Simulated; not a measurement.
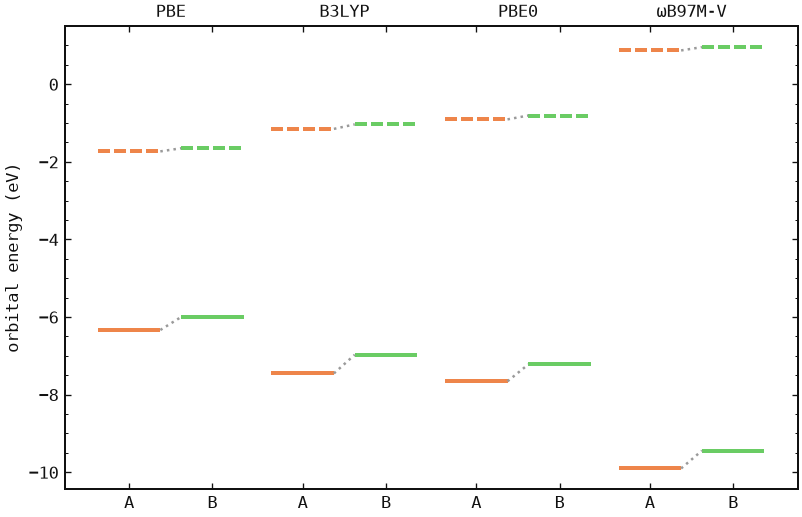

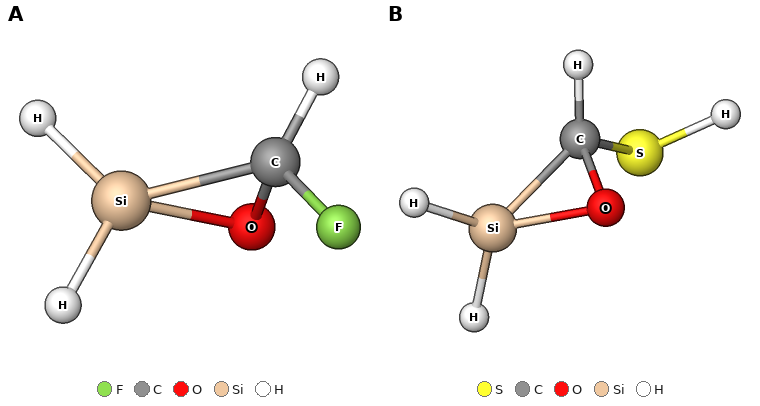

One change: A, CH₃FOSi (SMILES F[C@H]1O[SiH2]1), becomes B, CH₄OSSi (SMILES S[C@@H]1O[SiH2]1). F on C is replaced by SH. HOMO (solid) and LUMO (dashed) computed in def2-TZVPP at PBE0-D4/def2-TZVP geometries, both minima by their frequencies, gas phase. Empty levels above zero depend strongly on the basis.

Q: What does the change do to HOMO and LUMO?

A: PBE: the HOMO rises by 0.33 eV, the LUMO rises by 0.08 eV, and the separation goes from 4.60 to 4.35 eV. B3LYP: the HOMO rises by 0.48 eV, the LUMO rises by 0.12 eV, and the separation goes from 6.30 to 5.94 eV. PBE0: the HOMO rises by 0.44 eV, the LUMO rises by 0.10 eV, and the separation goes from 6.75 to 6.41 eV. ωB97M-V: the HOMO rises by 0.46 eV, the LUMO rises by 0.09 eV, and the separation goes from 10.77 to 10.40 eV.

Q: Do the functionals agree on the effect?

A: They agree on the direction for both levels; the HOMO shift lies between 0.33 and 0.48 eV and the LUMO shift between 0.08 and 0.12 eV, while the separations themselves differ by up to 6.2 eV between functionals.
